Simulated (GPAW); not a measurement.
Two runs on CsH (honeycomb monolayer).

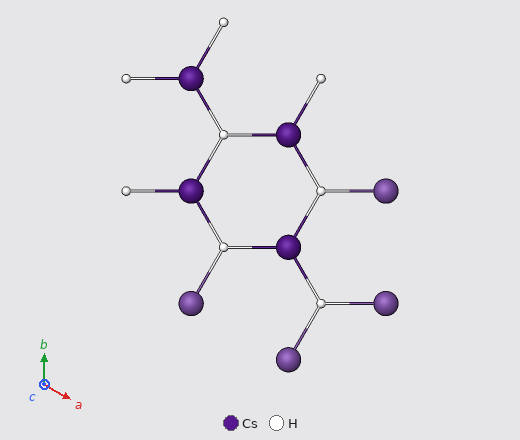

The structure (caesium purple, hydrogen white). 2×2×1 cells are drawn. Some periodic images of atoms are drawn too.

The cell holds 2 atoms: 1 Cs and 1 H. Cell: a = 4.908 Å, b = 4.908 Å, c = 11.400 Å, α = 90.0°, β = 90.0°, γ = 120.0°. Vacuum lies along c.

```xyz
2
Lattice="4.9077 0.0000 0.0000 -2.4539 4.2502 0.0000 0.0000 0.0000 11.4000" Properties=species:S:1:pos:R:3
Cs    0.0000    2.8335    5.6938
H     2.4539    1.4167    5.7061
```

The structure was relaxed with LDA. The runs that relaxed it are not among those shown. Spin-orbit coupling is left out unless a run names it.

The first (GPAW, one-shot HSE06 on LDA, PAW, 6×6×1 mesh, static) moved the gap on the mesh from 2.45 eV to 3.32 eV.

Q: What gap does the second give (GPAW, one-shot PBE0 on LDA, PAW, 6×6×1 mesh, static)?

3.99 eV, that is +0.66 eV from the first. A hybrid holds a fixed share of exchange, and no screening is computed.

Measured cost of this study's runs, whether or not they are used above (GPAW, CsH, 2 atoms, cutoff 600 eV), all on 4 MPI ranks of Arm Neoverse V1, shared host:

| run | level | k-mesh | wall time |
| --- | --- | --- | --- |
| SCF | LDA | 9×9×1 | 8.8 s |
| hybrid levels | HSE06 on LDA | 6×6×1 | 4.3 s |
| hybrid levels | PBE0 on LDA | 6×6×1 | 5.2 s |

Each time is that of one step. Some steps read the files of earlier runs, which need not all be listed here.

[Paths, hosts, dates, memory and timing lines, banners, echoed tables and standing remarks are left out of the program output.]

[Logs are printed without paths, hosts, clocks, repeated set-up lines and the standing remarks that a program may print on its own settings, such as how far it seeks lower states.]

[Runs of the session that timed out or met a known fault of the program may be left out.]

[Hosts, paths, dates, database ids (printed as entryN), source tags and the programs' standing remarks are cut or masked in the printed files.]
